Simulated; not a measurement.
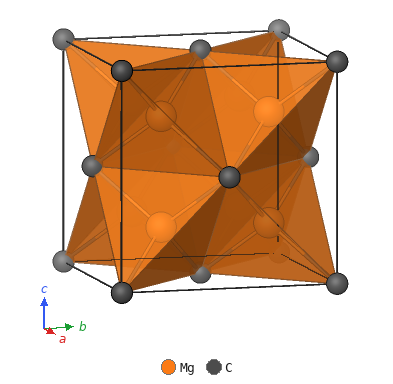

The figure gives a polyhedral picture of the atoms, viewed slightly off an axis. The drawn cell (a repeat of the simulation cell) is outlined; an atom on or near a face, edge or corner is repeated at each equivalent position.

Mg2C, a = 5.422 Å, b = 5.422 Å, c = 5.422 Å, α = 90.00°, β = 90.00°, γ = 91.27°. Strictly the space group is Immm (No. 71, within 0.01 Å). It is a distorted form of a face-centred cubic structure, space group Fm-3m (No. 225) within 0.25 Å: antifluorite. The structure comes from a structure type filled with these elements by a generator (whether the compound takes this form wasn't checked). The cell was then strained or its atoms displaced on purpose. An electronic-structure calculation with the program was run on it.

This one geometry was computed with an electronic-structure code (DFT, plane waves, PAW) at three levels of theory: PBE, HSE06 and r2SCAN. It was relaxed with r2SCAN and then strained.

Q: Which level gives the highest pressure at this volume, and what does that say about its equilibrium volume?

A: Highest: PBE (2.0 GPa), which points to the largest equilibrium volume. Lowest, with the smallest volume: HSE06 (-0.4 GPa) and r2SCAN (0.1 GPa). Levels within 0.5 GPa of each other can't be told apart.

Q: How does the band gap change with the level of theory?

A: PBE: a gap of 0.69 eV, indirect; r2SCAN: a gap of 1.06 eV, indirect; HSE06: a gap of 1.35 eV, indirect.

Q: Collect the results in a table.

A:
| level | cutoff (eV) | k-mesh of the run's cell | gap (eV) | pressure (GPa) |
| --- | --- | --- | --- | --- |
| PBE | 420 | 8×8×8 | 0.69 | 2.0 |
| HSE06 | 420 | 6×6×6 | 1.35 | -0.4 |
| r2SCAN | 500 | 8×8×8 | 1.06 | 0.1 |

Gaps are taken on the k-mesh, the band path or extra points of each run.

Wall time of the runs with 3 atoms in the input: PBE single point, 1.4 s; r2SCAN single point, 3 s; HSE06 single point, 39 s. They ran on 4 threads (processor not recorded). This isn't a like-for-like benchmark. The program was a development build.
